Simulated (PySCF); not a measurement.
**C4H9B: geometry relaxation (part 1 of 2)**

The run: geometry relaxation of C4H9B, SMILES C=C(C)BC. Method and program: PBE0-D3(BJ)/def2-SVP geometry optimisation, gas phase (PySCF 2.14.0).

It belongs to a series of runs on one base structure; here: H on B replaced by isopropenyl.

Figures and captions count atoms from 1; PySCF's output counts them from 0.

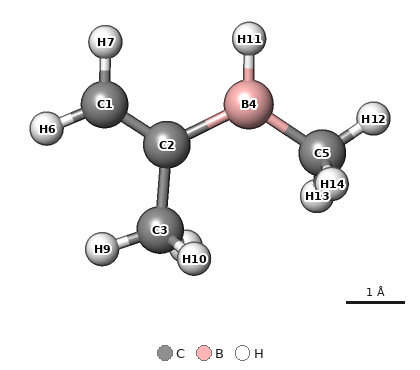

Fig. 1: The starting structure (ball-and-stick view, seen on its broad side; atoms are numbered from 1 in the order of the input). Bond lengths as drawn: B–C 1.55 to 1.60 Å, B–H 1.16 Å, C–C 1.30 to 1.51 Å and C–H 1.07 to 1.11 Å.

## The input
```
{"job": {"xc": "PBE0", "basis": "def2-SVP", "d3": "d3bj", "grid": 1, "shake": 0.01, "kind": "geom"}, "charge": 0, "multiplicity": 1}
C     -1.620800     1.220410     0.195160
C     -0.667430     0.335240     0.269290
C     -1.037760    -1.112710     0.449850
B      0.863630     0.775430     0.171870
C      1.985960    -0.292140     0.269200
H     -2.691110     0.985400     0.253080
H     -1.419570     2.291250     0.055010
H     -0.649000    -1.688280    -0.395820
H     -2.094480    -1.245020     0.571330
H     -0.536710    -1.506040     1.361140
H      1.067220     1.910740     0.062930
H      2.969330     0.097570    -0.005560
H      1.765130    -1.175660    -0.309370
H      2.058430    -0.611270     1.324170
```

The first line tells a small driver script what to run in PySCF; the rest is the geometry in Å.

Run as:
```bash
OMP_NUM_THREADS=1 python <driver script> task.json out
```

## What the program printed
```
step   0  E = -182.30269031  max force = 0.050022
step   1  E = -182.30907738  max force = 0.008313
step   2  E = -182.30945810  max force = 0.001481
step   3  E = -182.30948877  max force = 0.001971
step   4  E = -182.30952850  max force = 0.000731
step   5  E = -182.30954776  max force = 0.000557
step   6  E = -182.30957371  max force = 0.000653
step   7  E = -182.30960081  max force = 0.001382
step   8  E = -182.30961589  max force = 0.001390
step   9  E = -182.30963965  max force = 0.000792
step  10  E = -182.30967381  max force = 0.000768
step  11  E = -182.30971588  max force = 0.001410
step  12  E = -182.30977540  max force = 0.002570
step  13  E = -182.30983157  max force = 0.002608
step  14  E = -182.30990535  max force = 0.001714
step  15  E = -182.30994000  max force = 0.000763
step  16  E = -182.30995233  max force = 0.000635
step  17  E = -182.30996166  max force = 0.000262
optimisation converged
```

## Trajectory as extended XYZ (Å, eV, eV/Å), 18 frames, from step=0 to step=17
```
14
Properties=species:S:1:pos:R:3:forces:R:3 step=0 energy=-4960.70888
C    -1.6208    1.2204    0.1952   -1.9068   2.5722  -0.2743
C    -0.6674    0.3352    0.2693    2.2604  -1.8067   0.1419
C    -1.0378   -1.1127    0.4499    1.4961   0.2986   0.5078
B     0.8636    0.7754    0.1719   -1.5046  -1.4801   0.2386
C     1.9860   -0.2921    0.2692    0.3902   0.7422   0.3059
H    -2.6911    0.9854    0.2531    0.0016  -0.1927   0.0310
H    -1.4196    2.2912    0.0550    0.1257  -0.0740   0.0275
H    -0.6490   -1.6883   -0.3958   -0.1172  -0.3408  -0.1437
H    -2.0945   -1.2450    0.5713   -0.9775  -0.2473  -0.0612
H    -0.5367   -1.5060    1.3611   -0.1482  -0.0521  -0.2724
H     1.0672    1.9107    0.0629    0.3445   1.3963  -0.1349
H     2.9693    0.0976   -0.0056    0.2524  -0.0268  -0.0833
H     1.7651   -1.1757   -0.3094   -0.1456  -0.7148  -0.3607
H     2.0584   -0.6113    1.3242   -0.0712  -0.0741   0.0778
14
Properties=species:S:1:pos:R:3:forces:R:3 step=1 energy=-4960.88268
C    -1.6064    1.2158    0.3668    0.4275  -0.3998   0.0588
C    -0.6314    0.2731    0.3857   -0.3771   0.3691  -0.1696
C    -0.9384   -1.1498    0.7475   -0.2797  -0.0514  -0.0129
B     0.8023    0.7131   -0.0333    0.1494   0.2599   0.2321
C     1.9914   -0.3008   -0.1111   -0.1470  -0.1192  -0.1354
H    -2.6473    0.9801    0.6113   -0.0986   0.0066   0.0117
H    -1.3769    2.2507    0.1090    0.0098   0.1019  -0.0367
H    -0.6286   -1.8353   -0.0569    0.0018  -0.0441  -0.0102
H    -2.0182   -1.3111    0.9354    0.2401   0.0076   0.0034
H    -0.3807   -1.4582    1.6457    0.0081  -0.0297   0.0427
H     0.9918    1.9087   -0.2042   -0.0692  -0.1641  -0.0718
H     2.9389    0.1016   -0.4857    0.0615   0.0531  -0.0618
H     1.7271   -1.2081   -0.6883    0.0467   0.0748   0.0935
H     2.1626   -0.6540    0.9226    0.0268  -0.0648   0.0560
14
Properties=species:S:1:pos:R:3:forces:R:3 step=2 energy=-4960.89304
C    -1.6001    1.2171    0.3676    0.0713  -0.0385   0.0093
C    -0.6383    0.2707    0.3876   -0.0473   0.0024  -0.0470
C    -0.9498   -1.1566    0.7445   -0.0413   0.0096  -0.0105
B     0.8026    0.7121   -0.0114    0.0496   0.0762   0.0165
C     1.9969   -0.2959   -0.1070   -0.0441  -0.0214   0.0274
H    -2.6508    1.0006    0.6001    0.0036  -0.0117  -0.0002
H    -1.3553    2.2521    0.1104   -0.0185   0.0032   0.0037
H    -0.6404   -1.8453   -0.0589   -0.0005   0.0056  -0.0023
H    -2.0222   -1.3196    0.9350    0.0193   0.0060   0.0118
H    -0.3943   -1.4694    1.6444    0.0060   0.0012  -0.0018
H     0.9767    1.8993   -0.2131   -0.0136  -0.0303  -0.0095
H     2.9327    0.1169   -0.5069   -0.0089   0.0113  -0.0060
H     1.7321   -1.2065   -0.6719   -0.0052   0.0025   0.0168
H     2.1964   -0.6495    0.9242    0.0294  -0.0161  -0.0083
14
Properties=species:S:1:pos:R:3:forces:R:3 step=3 energy=-4960.89387
C    -1.5980    1.2155    0.3706   -0.0594   0.0405   0.0009
C    -0.6322    0.2765    0.3817    0.0066  -0.0058  -0.0057
C    -0.9456   -1.1513    0.7349    0.0678  -0.0078  -0.0094
B     0.8091    0.7242   -0.0108   -0.0247  -0.1014  -0.0061
C     1.9899   -0.3001   -0.0965    0.0553   0.0484   0.0372
H    -2.6447    0.9791    0.6039    0.0026   0.0362  -0.0012
H    -1.3688    2.2565    0.1215   -0.0100  -0.0175   0.0016
H    -0.6428   -1.8381   -0.0727   -0.0068   0.0024   0.0017
H    -2.0150   -1.3126    0.9341   -0.0335   0.0076   0.0073
H    -0.3844   -1.4681    1.6302    0.0051  -0.0017  -0.0114
H     0.9837    1.9057   -0.2310    0.0014   0.0075   0.0108
H     2.9254    0.0991   -0.5116    0.0007  -0.0131   0.0027
H     1.7106   -1.2148   -0.6461   -0.0184  -0.0064  -0.0090
H     2.1991   -0.6456    0.9360    0.0132   0.0110  -0.0193
14
Properties=species:S:1:pos:R:3:forces:R:3 step=4 energy=-4960.89495
C    -1.5978    1.2173    0.3721   -0.0345   0.0376  -0.0036
C    -0.6370    0.2727    0.3800    0.0283  -0.0325  -0.0051
C    -0.9545   -1.1540    0.7321    0.0345  -0.0103   0.0010
B     0.8070    0.7137   -0.0111   -0.0169  -0.0194  -0.0132
C     1.9994   -0.2975   -0.0931    0.0049   0.0045   0.0368
H    -2.6463    0.9919    0.6074    0.0038   0.0079   0.0054
H    -1.3625    2.2567    0.1236    0.0014  -0.0039  -0.0050
H    -0.6603   -1.8404   -0.0789   -0.0068   0.0000  -0.0031
H    -2.0237   -1.3096    0.9385   -0.0206  -0.0011   0.0047
H    -0.3885   -1.4752    1.6227    0.0048  -0.0023  -0.0080
H     0.9764    1.8947   -0.2364    0.0087   0.0244   0.0076
H     2.9282    0.1093   -0.5154   -0.0045  -0.0038  -0.0027
H     1.7264   -1.2182   -0.6362   -0.0089  -0.0117  -0.0068
H     2.2196   -0.6353    0.9392    0.0057   0.0106  -0.0080
14
Properties=species:S:1:pos:R:3:forces:R:3 step=5 energy=-4960.89548
C    -1.5971    1.2218    0.3744   -0.0142  -0.0046   0.0036
C    -0.6408    0.2714    0.3758    0.0256  -0.0055  -0.0190
C    -0.9525   -1.1577    0.7245   -0.0286   0.0177   0.0130
B     0.8029    0.7116   -0.0155    0.0003   0.0029   0.0013
C     1.9969   -0.2985   -0.0843   -0.0004  -0.0091   0.0006
H    -2.6462    1.0088    0.6175    0.0019  -0.0216   0.0060
H    -1.3554    2.2589    0.1234    0.0088   0.0029  -0.0032
H    -0.6684   -1.8393   -0.0941   -0.0078   0.0052  -0.0062
H    -2.0197   -1.3148    0.9435   -0.0001  -0.0049   0.0023
H    -0.3746   -1.4835    1.6055    0.0032   0.0007  -0.0049
H     0.9719    1.8921   -0.2471    0.0086   0.0098   0.0043
H     2.9235    0.1039   -0.5153    0.0009  -0.0019  -0.0058
H     1.7228   -1.2267   -0.6147    0.0027  -0.0021   0.0026
H     2.2228   -0.6219    0.9509   -0.0011   0.0104   0.0053
14
Properties=species:S:1:pos:R:3:forces:R:3 step=6 energy=-4960.89618
C    -1.5956    1.2237    0.3793    0.0129  -0.0042  -0.0013
C    -0.6415    0.2706    0.3680   -0.0075  -0.0022  -0.0145
C    -0.9592   -1.1580    0.7132   -0.0235   0.0097   0.0167
B     0.8035    0.7074   -0.0232    0.0011   0.0296   0.0129
C     2.0019   -0.2989   -0.0728   -0.0166  -0.0269  -0.0336
H    -2.6421    1.0123    0.6351    0.0043  -0.0203   0.0005
H    -1.3544    2.2608    0.1278    0.0094   0.0041  -0.0002
H    -0.6967   -1.8356   -0.1158   -0.0056   0.0010  -0.0069
H    -2.0239   -1.3078    0.9508    0.0154  -0.0007  -0.0018
H    -0.3673   -1.4952    1.5804    0.0020  -0.0032  -0.0012
H     0.9721    1.8862   -0.2661    0.0042  -0.0014   0.0045
H     2.9243    0.0979   -0.5182   -0.0004   0.0009  -0.0042
H     1.7285   -1.2397   -0.5815    0.0118   0.0022   0.0120
H     2.2368   -0.5975    0.9675   -0.0075   0.0116   0.0170
14
Properties=species:S:1:pos:R:3:forces:R:3 step=7 energy=-4960.89692
C    -1.5900    1.2297    0.3884    0.0110  -0.0286  -0.0001
C    -0.6433    0.2699    0.3525   -0.0027   0.0069   0.0006
C    -0.9688   -1.1587    0.6904   -0.0142   0.0037   0.0034
B     0.8032    0.7011   -0.0387    0.0108   0.0392   0.0210
C     2.0061   -0.3012   -0.0506   -0.0248  -0.0367  -0.0711
H    -2.6309    1.0174    0.6647   -0.0044   0.0094  -0.0024
H    -1.3483    2.2679    0.1412    0.0045  -0.0043  -0.0014
H    -0.7497   -1.8261   -0.1595   -0.0017  -0.0029  -0.0029
H    -2.0259   -1.2972    0.9657    0.0145   0.0010  -0.0022
H    -0.3486   -1.5193    1.5278   -0.0010  -0.0002   0.0006
H     0.9721    1.8752   -0.3050    0.0016  -0.0098   0.0095
H     2.9217    0.0790   -0.5241   -0.0007   0.0026   0.0021
H     1.7342   -1.2678   -0.5092    0.0174   0.0033   0.0196
H     2.2545   -0.5439    1.0009   -0.0104   0.0166   0.0233
14
Properties=species:S:1:pos:R:3:forces:R:3 step=8 energy=-4960.89733
C    -1.5861    1.2312    0.3953    0.0301   0.0196  -0.0169
C    -0.6430    0.2691    0.3429   -0.0433  -0.0010   0.0170
C    -0.9745   -1.1594    0.6747    0.0098  -0.0144  -0.0061
B     0.8039    0.6983   -0.0491    0.0032   0.0124   0.0174
C     2.0070   -0.3036   -0.0377   -0.0185  -0.0251  -0.0715
H    -2.6252    1.0258    0.6838    0.0040  -0.0066  -0.0030
H    -1.3406    2.2686    0.1491   -0.0044   0.0081   0.0010
H    -0.7858   -1.8187   -0.1890    0.0024  -0.0047   0.0019
H    -2.0255   -1.2902    0.9752    0.0090   0.0039  -0.0010
H    -0.3364   -1.5366    1.4907   -0.0019  -0.0029   0.0037
H     0.9747    1.8693   -0.3280   -0.0006  -0.0120   0.0155
H     2.9188    0.0620   -0.5296    0.0021   0.0021   0.0050
H     1.7372   -1.2886   -0.4558    0.0119   0.0038   0.0193
H     2.2620   -0.5012    1.0220   -0.0039   0.0168   0.0178
14
Properties=species:S:1:pos:R:3:forces:R:3 step=9 energy=-4960.89798
C    -1.5809    1.2358    0.3987    0.0092  -0.0057  -0.0087
C    -0.6442    0.2681    0.3380   -0.0121   0.0047   0.0066
C    -0.9805   -1.1608    0.6637    0.0108  -0.0062  -0.0105
B     0.8035    0.6939   -0.0545    0.0041  -0.0112  -0.0024
C     2.0071   -0.3067   -0.0315   -0.0132  -0.0072  -0.0408
H    -2.6182    1.0314    0.6943   -0.0055   0.0134  -0.0066
H    -1.3322    2.2727    0.1534   -0.0074   0.0010   0.0073
H    -0.8137   -1.8134   -0.2098    0.0061   0.0003   0.0051
H    -2.0266   -1.2863    0.9819   -0.0024   0.0032   0.0019
H    -0.3305   -1.5511    1.4640   -0.0018  -0.0006   0.0051
H     0.9770    1.8632   -0.3375    0.0013  -0.0042   0.0195
H     2.9146    0.0485   -0.5389    0.0021   0.0010   0.0038
H     1.7423   -1.3075   -0.4118    0.0007   0.0001   0.0143
H     2.2686   -0.4617    1.0345    0.0080   0.0114   0.0054
```

The PBE0-D3(BJ)/def2-SVP geometry optimisation behind this (14 atoms in its input) took 74 s on one thread of Arm Neoverse V2, with a peak memory of 0.48 GiB. The host was shared with other jobs.
